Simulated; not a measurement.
ZnGe2N2

The calculation's input:

```
crystal:
  lattice:
    - [6.4394091778, -3.0252029137, 0.0]
    - [6.4394091778, 3.0252029137, 0.0]
    - [0.0, 0.0, 5.2999451566]
  atoms:
    - { symbol: Zn, position: [0.1388842592, 0.8611157408, 0.7931451212] }
    - { symbol: Zn, position: [0.8611157408, 0.1388842592, 0.2931451212] }
    - { symbol: Ge, position: [0.3376281439, 0.0490010406, 0.8105521264] }
    - { symbol: Ge, position: [0.9509989594, 0.6623718561, 0.8105521264] }
    - { symbol: Ge, position: [0.6623718561, 0.9509989594, 0.3105521264] }
    - { symbol: Ge, position: [0.0490010406, 0.3376281439, 0.3105521264] }
    - { symbol: "N", position: [0.3576471389, 0.1276176856, 0.144875833] }
    - { symbol: "N", position: [0.8723823144, 0.6423528611, 0.144875833] }
    - { symbol: "N", position: [0.6423528611, 0.8723823144, 0.644875833] }
    - { symbol: "N", position: [0.1276176856, 0.3576471389, 0.644875833] }
basis:
  ecutwfc: 420
kpoints:
  mp_grid: { grid: [6, 6, 6] }
hamiltonian:
  xc: pbe
scf:
  occupations: { method: gaussian, width: 0.1 }
output:
  forces: true
  stress: true
  eigenvalues: true
  write_density: true
  write_potential: true
  elf: true
  volumetric_format: npy
relax:
  adjacent_minimum: "off"
  f_tol: 0.01
  max_steps: 30
  cell: { stress_tol: 0.1, fix: [volume] }
```

Run with:

```sh
dft run input.yaml --threads 1 --pin off --max-ram 2560MiB --backend cpu --events-out ev --progress --plain --runs-dir out
```

Below, planes, directions and counts refer to the conventional cell (a = 12.90 Å, b = 6.05 Å, c = 5.29 Å, α = 90.00°, β = 90.00°, γ = 90.00°).

The fields are those of the relaxed geometry.

Space group Cmc2₁; a cell that goes back to a database of computed crystals (as listed there, or changed since), not necessarily the ambient phase; a generated structure, not necessarily the stable one; changed on purpose from its base cell (volume × 1.03, shape and atoms relaxed).

All numbers below come from DFT PBE, scalar-relativistic, plane waves, PAW.

### What will maps of the valence pseudo-density and electron localisation function show?

Ge–N (1.88 Å): ρ is about 0.91 e/Å³ halfway; the ELF peaks at about 0.85 in the valence shell of N, 0.7 Å from its nucleus, and is about 0.60 at the midpoint.

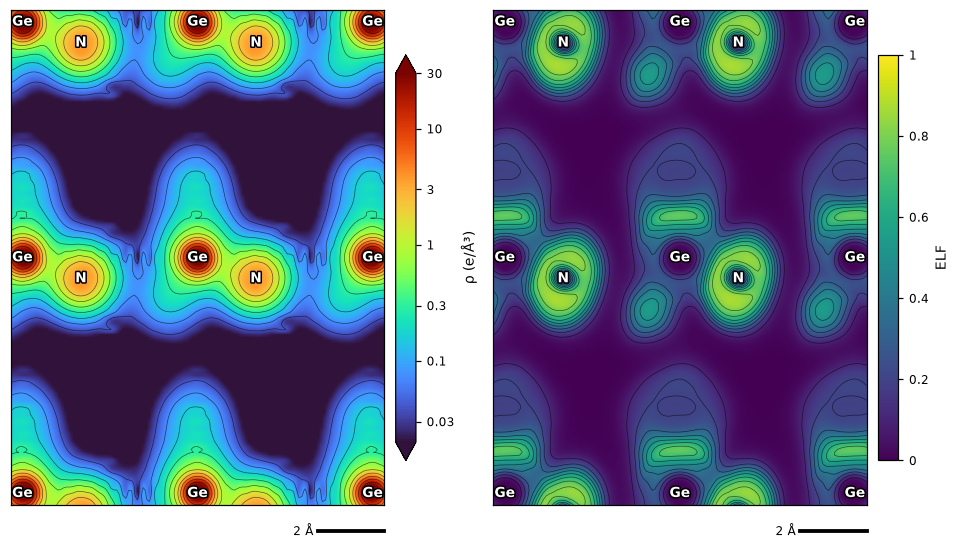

Computed valence pseudo-density and electron localisation function on the (11̄0) plane of the conventional cell, in this order. 

Core electrons are frozen (PAW), and the valence fields are smoothed inside the atomic spheres.

Timing: the PBE fixed-volume relaxation behind this (10 atoms in its input) needed 4.4 min of wall time on one thread of Intel Xeon at 2.7 GHz, with a peak memory of 0.77 GiB. The host was shared with other jobs. The program was a development build.
